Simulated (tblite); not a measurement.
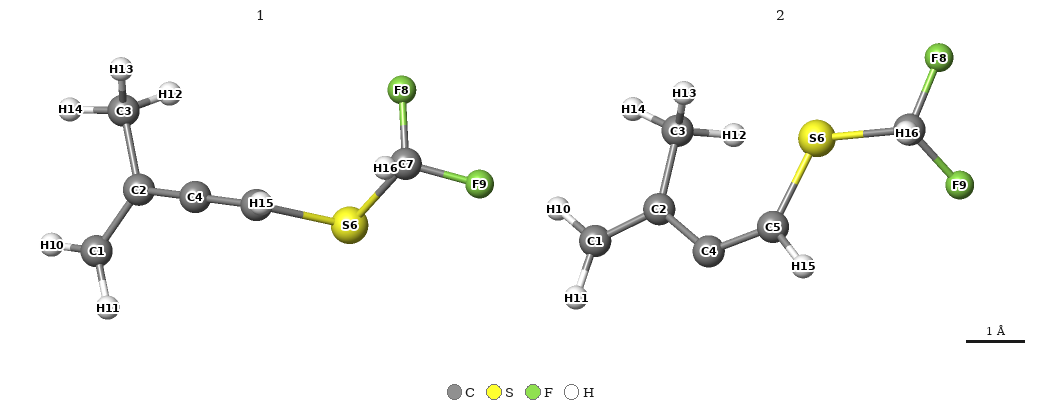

Two geometries of C6H7F2S (multiplicity 2), drawn at one scale. One is the start of a relaxation, the other its converged end. A ball-and-stick model, seen at a tilt.

These are results of tblite, GFN2-xTB geometry optimisation, gas phase, not measurements. 

Which one is relaxed?

Structure 1 is the relaxed one. The atom that moves furthest after the best rigid fit is S6 (1.80 Å). By element the largest moves are S 1.80 Å, H 1.29 Å, C 0.96 Å, F 0.82 Å. Among the contacts that change: C2–C4 1.459 → 1.362 Å, C5–S6 1.757 → 1.832 Å, C1–C2 1.312 → 1.368 Å, C7–F8 1.395 → 1.348 Å. Among the angles between lasting bonds that change: C2–C4–C5 126.0° → 169.5°, C5–S6–C7 113.0° → 96.4°, C4–C5–H15 116.4° → 126.5°. Groups turn about S6–C7 by about 100°, C5–S6 by about 45°. The energy falls by 1.108 eV in 171 geometry steps. The run took 1 s on 1 thread of Arm Neoverse V2 (shared host).
